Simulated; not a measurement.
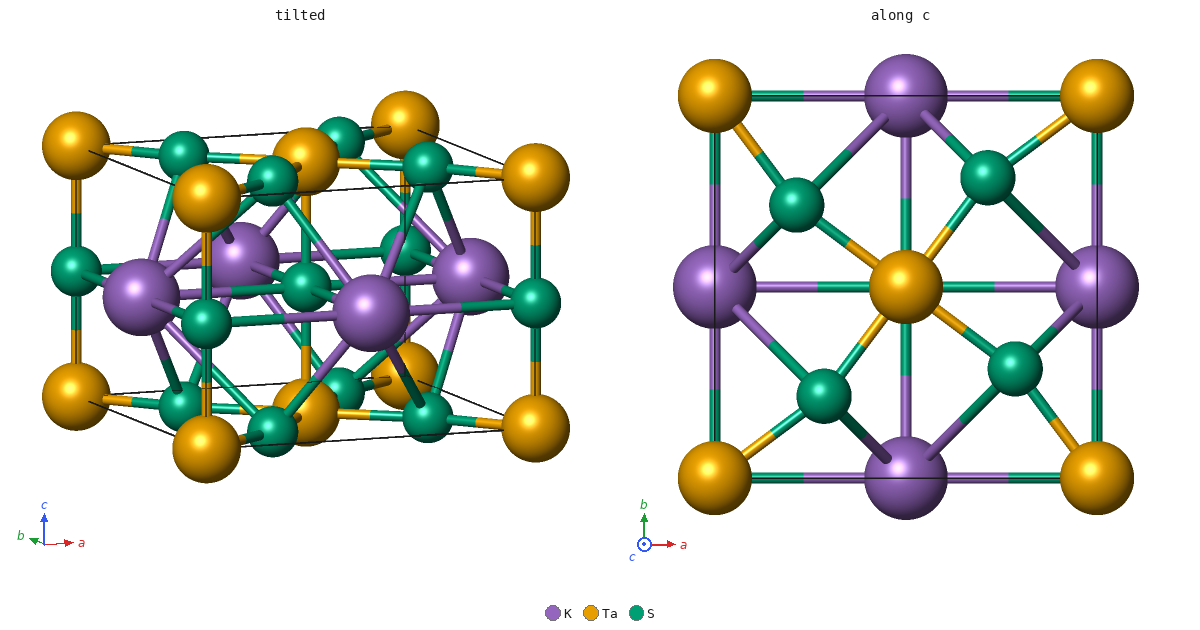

Ball-and-stick model, viewed slightly off an axis and along the c axis. The outline marks the conventional unit cell.

KTaS3, space group P4/mbm (No. 127), a = 6.822 Å, b = 6.822 Å, c = 4.894 Å, α = 90.00°, β = 90.00°, γ = 90.00°. Its origin is a structure type filled with these elements by a generator (whether the compound takes this form wasn't checked). Earlier steps of the study, as a rule a relaxation of our own, may have changed the cell and positions, so they can lie some per cent off the listed ones. An electronic-structure calculation with the program was run on it.

This one geometry was computed with an electronic-structure code (DFT, plane waves, PAW) at three levels of theory: r2SCAN, PBE and LDA.

### Which level gives the highest pressure at this volume, and what does that say about its equilibrium volume?

Highest: PBE (0.0 GPa), which points to the largest equilibrium volume. Lowest, with the smallest volume: LDA (-5.2 GPa). Levels within 0.5 GPa of each other can't be told apart.

### How does the band gap change with the level of theory?

All levels give a metal.

### Collect the results in a table.

| level | cutoff (eV) | k-mesh of the run's cell | gap (eV) | pressure (GPa) |
| --- | --- | --- | --- | --- |
| r2SCAN | 500 | 6×6×8 | metal | -1.3 |
| PBE | 420 | 6×6×8 | metal | 0.0 |
| LDA | 420 | 6×6×8 | metal | -5.2 |

Gaps are taken on the k-mesh, the band path or extra points of each run.

Wall-clock times with 10 atoms in the input: PBE single point, 7.9 min; LDA single point, 8.5 min; r2SCAN single point, 13 min. They ran on one thread of Intel Xeon at 2.5 GHz (Skylake/Cascade Lake). Launch command: `dft run input.yaml --threads 1 --pin off --max-ram 2560MiB --backend cpu --events-out ev --progress --plain --runs-dir out`. This isn't a like-for-like benchmark. The hosts were shared, and the program was a development build.
